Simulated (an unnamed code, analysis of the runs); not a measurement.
# Scatterers in a linear Cu chain, part 3 of 5

Which defect blocks the current most, and in which spin?

unnamed code; DFT RPBE, plane waves, PAW; relaxation of a chain's period (the session's first sound run).

So far. Step 3 (The perfect wire): At the computed energy nearest the Fermi level there are 1 channel a spin, and the thermal average gives 1.07 G₀. Step 4 (Relaxation of the scattering region, defect one Cu …): The largest force component on a free atom ends at 0.004 eV/Å, under the limit of 0.03. Mg ends nearest to Cu at 2.46 Å and Cu at 2.46 Å.

## Step 5: Transmission between the leads, defect one Cu replaced by Mg

This step: DFT RPBE, plane waves, PAW; transmission of a junction in a chain (unnamed code).

The cell is now read as a scatterer between two semi-infinite leads, named by two sites one period apart. The scattering states in its self-consistent potential are matched to the leads' states at each energy. One point across is taken, as for a wire in vacuum.

File input.yaml:

```yaml
crystal:
  lattice:
    - [7.5, 0.0, 0.0]
    - [0.0, 7.5, 0.0]
    - [0.0, 0.0, 30.6371046627]
  atoms:
    - { symbol: Cu, position: [0.5, 0.5, -2.0e-10] }
    - { symbol: Cu, position: [0.5, 0.5, 0.0765163303] }
    - { symbol: Cu, position: [0.5, 0.5, 0.1530326608] }
    - { symbol: Cu, position: [0.5, 0.5, 0.2295489908] }
    - { symbol: Cu, position: [0.5, 0.5, 0.3050069257] }
    - { symbol: Cu, position: [0.5, 0.5, 0.3813549014] }
    - { symbol: Mg, position: [0.5, 0.5, 0.4617418348] }
    - { symbol: Cu, position: [0.5, 0.5, 0.5421287683] }
    - { symbol: Cu, position: [0.5, 0.5, 0.618476744] }
    - { symbol: Cu, position: [0.5, 0.5, 0.6939346788] }
    - { symbol: Cu, position: [0.5, 0.5, 0.7704510088] }
    - { symbol: Cu, position: [0.5, 0.5, 0.8469673393] }
    - { symbol: Cu, position: [0.5, 0.5, 0.9234836698] }
kpoints:
  mp_grid: { grid: [1, 1, 4] }
scf:
  occupations: { method: fermi_dirac, width: 0.05 }
hamiltonian:
  xc: rpbe
output:
  transmission:
    e_range: [-2, 2]
    de: 0.035
    kmesh: [1, 1]
    reduced_basis: true
    leads: [[12, 0]]
  dos: { projected: true, e_range: [-4, 3] }
  write_potential: true
  write_density: true
  volumetric_format: npy
  elf: true
```

Command:

```sh
dft run input.yaml --threads 4 --pin off --max-ram 8192MiB --backend cpu --events-out ev --progress --plain --runs-dir out
```

Numbers of over 12 decimals in the logs are rounded to 6 here.

The program printed:

```text
[...]
Crystal: 13 atoms, lattice volume = 1723.337 Å³
Basis set: ecut = 420 eV, 33767 PW (Γ)
Bands: 143, of which v1, the nominal top of the filled ones, is band 119 counted from 1 (118 counted from 0)
Symmetry: 16 space group operations
[...]
k-points: 3 of 4
[...]
SCF iter   1: F=—  HF=-81470.327444 eV  |F-HF|=—  |Δ(HF+E_count)|=         —  Δρ=6.17e-3  dr2=5.75e-1  ethr=1.77e-3  ⟨swp⟩=8.3  Hψ=1936  notcnv=0  defer=6
[...]
SCF iter  16: F=-81470.319446 eV  HF=-81470.319447 eV  |F-HF|=1.92e-7  |Δ(HF+E_count)|=   8.77e-8  Δρ=2.08e-6  dr2=8.14e-8  ethr=4.20e-11  ⟨swp⟩=3.0  Hψ=1000  notcnv=0
SCF 1 converged in 16 iterations: F = -81470.319446 eV  dr2 = 8.14e-8
[...]
transmission: 38 of 228 steps passed
transmission: 76 of 228 steps passed
[...]
transmission: 228 of 228 steps passed
WARN: The output density's exchange-correlation potential varies sharply where the density is thin. Do not read a vacuum level from v_tot or v_xc, or from such a field of the output density. On a cell that repeats whose density bears no net charge and no dipole along the vacuum's axis use v_es (v_loc + v_h of the components); under efield.dipole_correction with no amplitude use v_es + v_field, which holds any externa [...]
SCF converged after 16 iterations
Free energy (F): -81470.319446 eV
[...]
Internal energy: -81470.184266 eV  (E = F + TS)
E sigma→0 (E₀):  -81470.251856 eV
Entropy (-TS):   -0.135180 eV (-10.398 meV/atom)
Fermi energy:    -2.984830 eV
[...]
--- Band table (eV) ---
  k-point 0: bands = [... 115 lower, -3.1975, -3.1475, -3.1021, -3.1021, -2.6754, -2.5844, -1.3138, -1.1600, ... 20 higher]
  k-point 1: bands = [... 115 lower, -3.1952, -3.1475, -3.1029, -3.1029, -2.8860, -2.3308, -1.6278, -0.8337, ... 20 higher]
  k-point 2: bands = [... 115 lower, -3.1506, -3.1233, -3.1038, -3.1038, -3.0626, -2.0522, -1.9344, -0.5635, ... 20 higher]
--- Transmission ---
  basis      : 497 plane waves across, 38 finite elements along
  points     : 1, standing for a mesh of 1 x 1
[...]
crystal 0  : Cu1, at the sites [12, 0], period 2.3442 Å, over 18.75 Å; its Hamiltonian steps by up to 5.1 meV
[...]
filled         : 51.5 meV over the level at which it is neutral
    channels       : 1.000000e0 a spin
[...]
junction   : crystal 0 to crystal 0, -0.47 to 27.82 Å
    transmission   : 9.370601e-1 a spin
    error estimate : 3.466294e-5 a spin from the reduction of the transverse basis, at the most 6.131825e-4 at -0.075000 eV
    conductance    : 1.2906e14 S/m² at 300 K (1.3069e14 on every other energy)
    error estimate : 1.3 % from the energy spacing and 0.0 % from band edges of the leads and from resonances (wavevectors taken as independent; lower de), 0.0 % from the reduction of the transverse basis, 0.0 % from the steps of its leads' Hamiltonians or their offsets (lay more layers), 0.0 % from the distance to neutral
    resistance     : 8.6907e-4 Ω µm² beyond half of each lead's own
```

It took 69 s on 4 threads of Arm Neoverse V1, shared host; peak memory 3.4 GiB; 4.3 min of CPU time.

Numbers from this step:

| Quantity | Value |
| --- | --- |
| energy at zero smearing | -81470.2519 eV |
| transmission at the energy nearest the Fermi level, one spin | 0.9371 |
| step of the lead's Hamiltonian | 5.1 meV |
| conductance of the junction | 0.9370 G₀ |

The transmission, one spin by energy, zero at the Fermi level:

| energy (eV) | transmission, one spin |
| --- | --- |
| -2.0000 | 0.841 |
| -1.7550 | 0.870 |
| -1.5800 | 1.14 |
| -1.5100 | 0.956 |
| -1.2650 | 1.00 |
| -0.9850 | 0.468 |
| -0.7400 | 0.969 |
| -0.4950 | 0.980 |
| -0.4600 | 0.981 |
| -0.2500 | 0.969 |
| -0.0050 | 0.937 |
| 0.2400 | 0.937 |
| 0.4850 | 0.935 |
| 0.7650 | 0.934 |
| 1.0100 | 0.933 |
| 1.2550 | 0.929 |
| 1.5000 | 0.922 |
| 1.7450 | 0.911 |

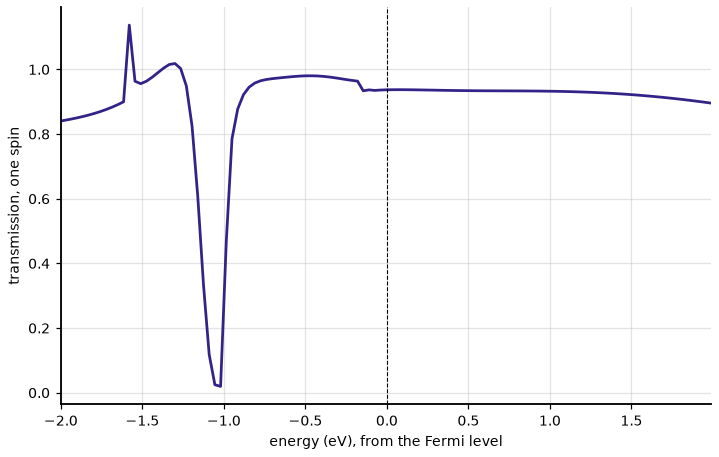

Transmission, one spin against energy.

The open channels of the lead, one spin by energy, zero at the Fermi level:

| energy (eV) | open channels of the lead, one spin |
| --- | --- |
| -2.0000 | 1 |
| -1.7550 | 1 |
| -1.5100 | 3 |
| -1.2650 | 3 |
| -0.9850 | 4 |
| -0.7400 | 6 |
| -0.4950 | 6 |
| -0.2500 | 4 |
| -0.0050 | 1 |
| 0.2400 | 1 |
| 0.4850 | 1 |
| 0.7650 | 1 |
| 1.0100 | 1 |
| 1.2550 | 1 |
| 1.5000 | 1 |
| 1.7450 | 1 |

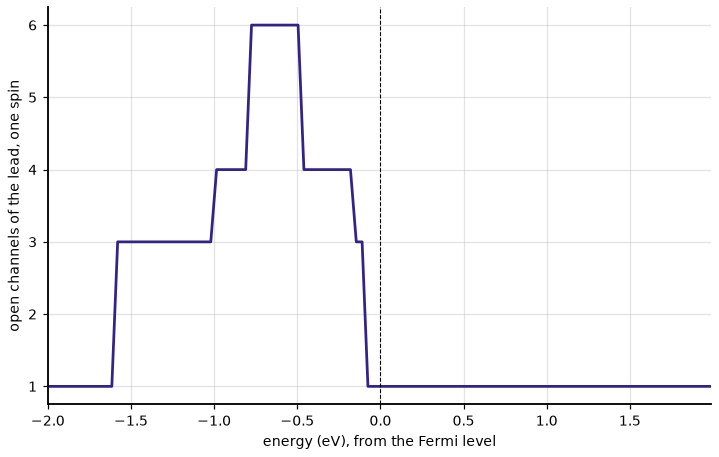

Open channels of the lead, one spin against energy.

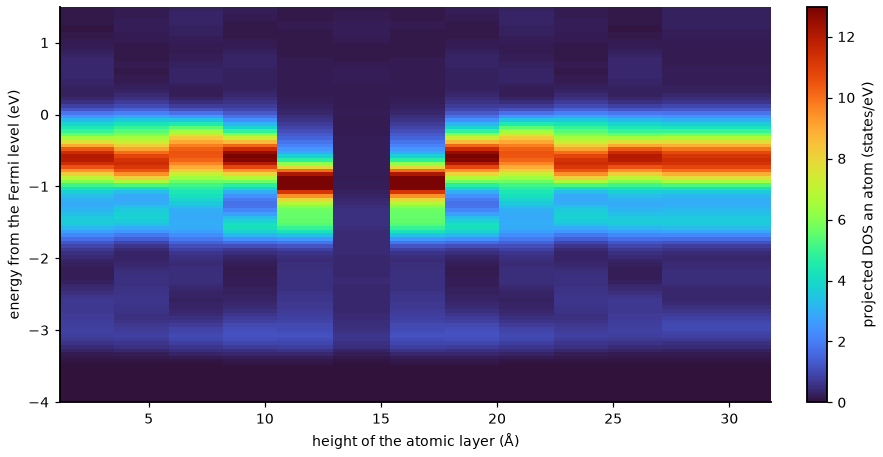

Projected DOS an atom over height of the atomic layer and energy from the Fermi level. Layers: Cu Cu Cu Cu Cu Mg Cu Cu Cu Cu Cu Cu Cu (hydrogen named only where alone); broadened by a Gaussian of 0.15 eV, since few k-points sample the long cell.

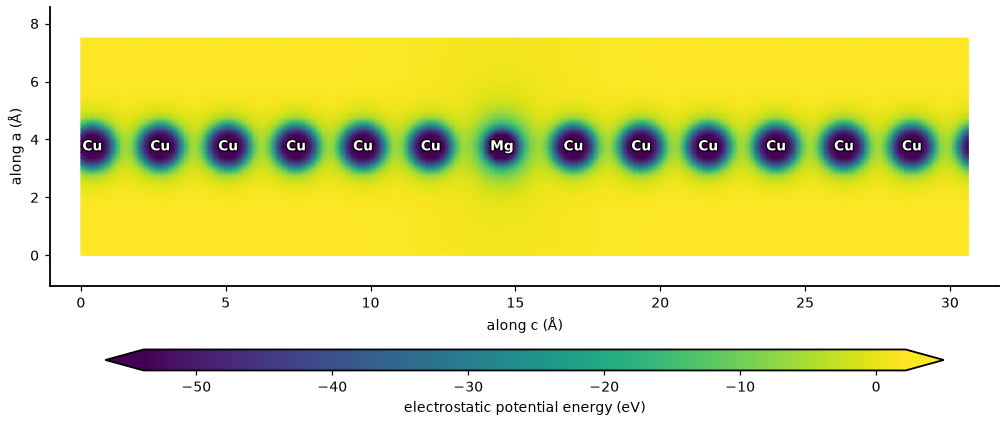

Electrostatic potential energy in the ca plane at fractional y = 0.500, with atoms of Cu and Mg within 0.2 Å of it. With pseudopotentials it is smooth inside the atoms' cores, unlike the true potential.

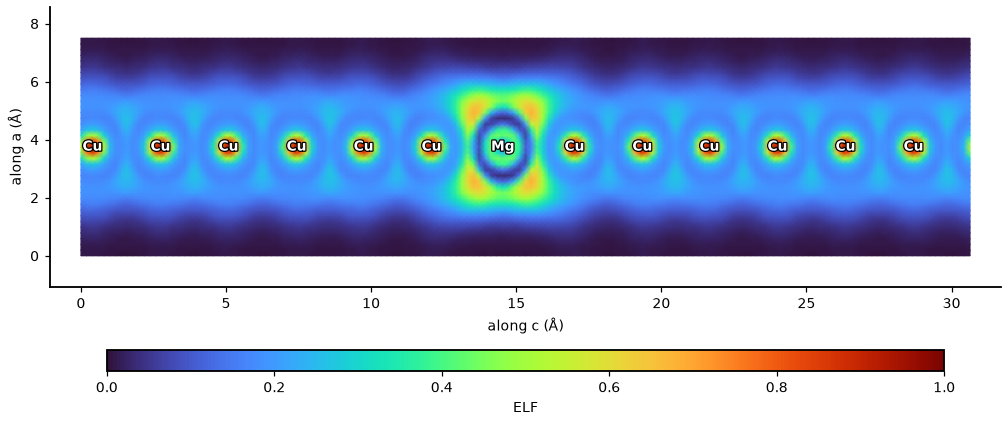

ELF in the ca plane at fractional y = 0.500, with atoms of Cu and Mg within 0.2 Å of it. It is the smooth field of the valence electrons, not physical close to the nuclei.

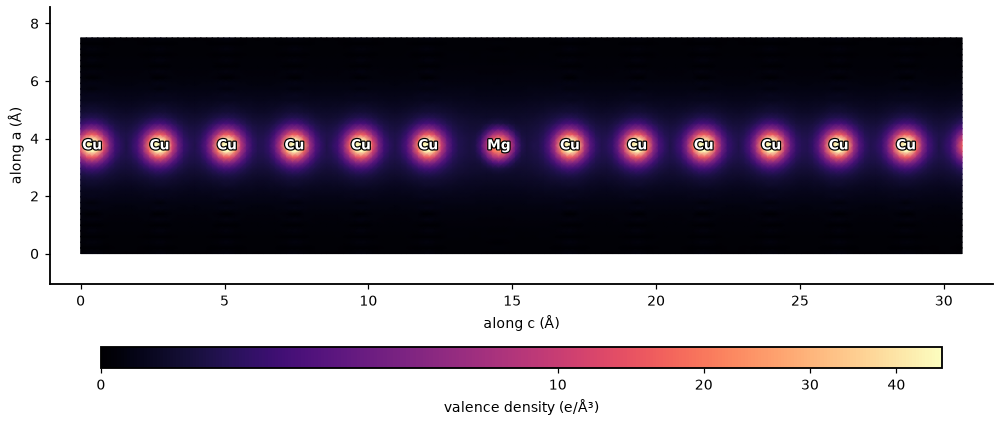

Valence density in the ca plane at fractional y = 0.500, with atoms of Cu and Mg within 0.2 Å of it. It is the smooth field of the valence electrons, not physical close to the nuclei. The colour scale is stretched toward low values.

By hand: the program gives 1.2906 × 10^14 S/m² over the cell's cross-section of 56.25 Å² = 5.625 × 10^-19 m², so one cell conducts 7.260 × 10^-5 S. Divided by G0 = 2e²/h = 7.748 × 10^-5 S this is 0.937 G0, a resistance of 13.8 kΩ.

The conductance is 0.937 G₀, with 1 channel a spin open in the lead. The lead's Hamiltonian steps by 5.1 meV, which the program lets pass, though it counts in the error estimate.

## Step 6: Conductance and thermopower from T(E)

This step: Landauer integrals over the computed T(E), interpolated linearly between its energies (analysis of the runs above).

Conductance and thermopower are moments of T(E) over the thermal window; sliding the window along E stands for a gate that leaves T(E) rigid.

This step gave:

| Item | Value |
| --- | --- |
| conductance at 300 K, interpolated from T(E) | 0.9370 G₀ |
| thermopower at 300 K | -0.04559 μV/K |
| Lorenz number over L0 | 1.000 |

T(E) held rigid; rough near sharp steps of T(E). Table of conductance at 300 K by shift of the leads' level:

| shift of the leads' level (eV) | conductance at 300 K (G₀) |
| --- | --- |
| -1.50 | 0.974 |
| -1.25 | 0.937 |
| -1.00 | 0.346 |
| -0.75 | 0.966 |
| -0.50 | 0.980 |
| -0.25 | 0.968 |
| 0.00 | 0.937 |
| 0.25 | 0.936 |
| 0.50 | 0.935 |
| 0.75 | 0.934 |
| 1.00 | 0.933 |
| 1.25 | 0.929 |
| 1.50 | 0.922 |

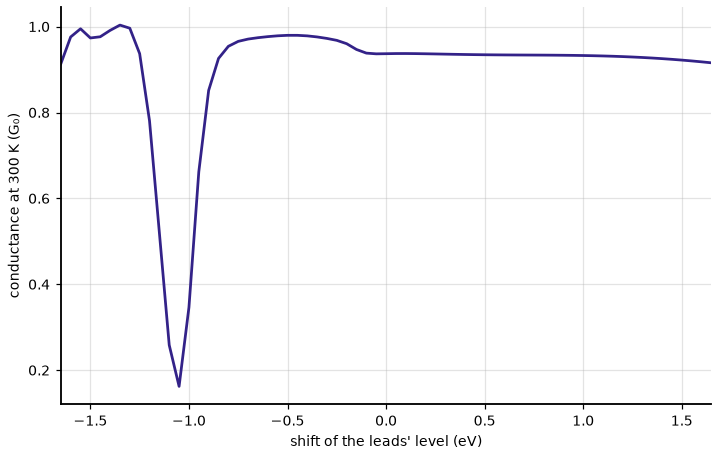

Conductance at 300 K, plotted against shift of the leads' level.

T(E) held rigid; rough near sharp steps of T(E). Table of thermopower at 300 K by shift of the leads' level:

| shift of the leads' level (eV) | thermopower at 300 K (μV/K) |
| --- | --- |
| -1.50 | 1.15 |
| -1.25 | 16.6 |
| -1.00 | -111 |
| -0.75 | -1.32 |
| -0.50 | -0.0846 |
| -0.25 | 0.892 |
| 0.00 | -0.0456 |
| 0.25 | 0.0682 |
| 0.50 | 0.0386 |
| 0.75 | 0.0170 |
| 1.00 | 0.0617 |
| 1.25 | 0.163 |
| 1.50 | 0.295 |

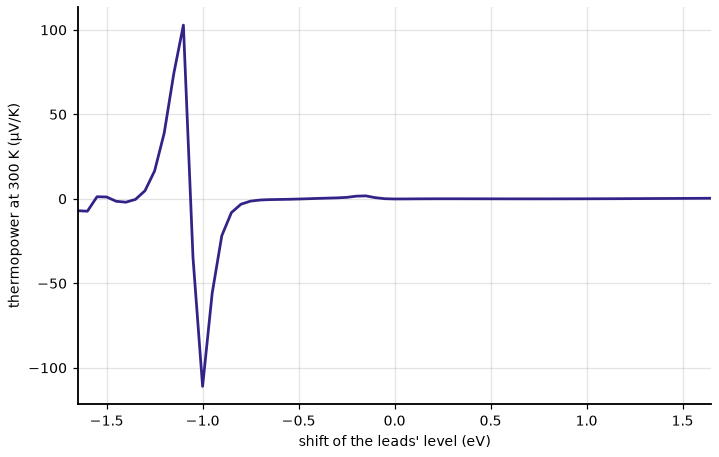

Thermopower at 300 K, plotted against shift of the leads' level.

The two levels move by half the bias each and T(E) is held rigid. Table of current from the zero-bias T(E) by bias:

| bias (V) | current from the zero-bias T(E) (μA) |
| --- | --- |
| 0.000 | 0 |
| 0.100 | 7.26 |
| 0.200 | 14.5 |
| 0.300 | 21.8 |
| 0.400 | 29.1 |
| 0.500 | 36.5 |
| 0.600 | 43.9 |
| 0.700 | 51.3 |
| 0.800 | 58.7 |
| 0.900 | 66.1 |
| 1.000 | 73.5 |
| 1.100 | 80.9 |
| 1.200 | 88.3 |
| 1.300 | 95.7 |
| 1.400 | 103 |
| 1.500 | 110 |
| 1.600 | 118 |
| 1.700 | 125 |
| 1.800 | 132 |
| 1.900 | 139 |
| 2.000 | 144 |

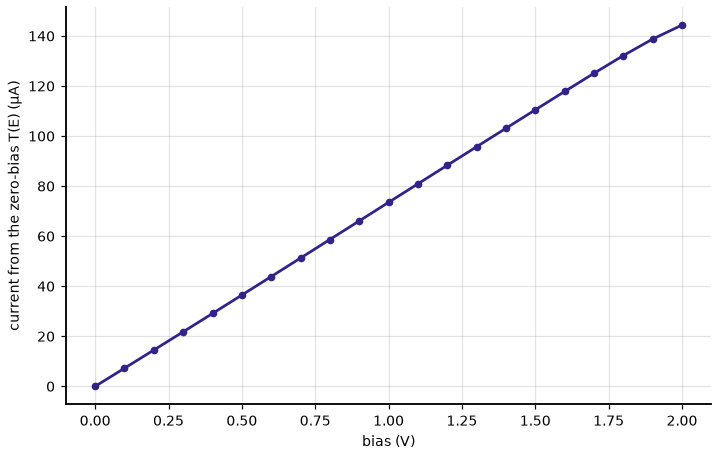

Current from the zero-bias T(E), plotted against bias.

By hand, Mott's formula: S = −(π²k²T/3e) d ln T/dE, and π²k²T/3e = 7.33 μV/K × eV at 300 K. The computed T is 0.935 at -0.075 eV and 0.938 at +0.065 eV, so d ln T/dE ≈ 0.0175 per eV and S ≈ -0.128 μV/K, against -0.0456 from the integrals.

The thermopower is -0.0456 μV/K. The Lorenz ratio is 1.00, where the Wiedemann-Franz law gives 1. Moving the level by up to 0.1 eV either way gives -0.046 to 0.72 μV/K.

[end of part 3 of 5]

[Logs are printed without paths, hosts, clocks, repeated set-up lines and the standing remarks that a program may print on its own settings, such as how far it seeks lower states.]

[Hosts, paths, dates, database ids (printed as entryN), source tags and the programs' standing remarks are cut or masked in the printed files.]
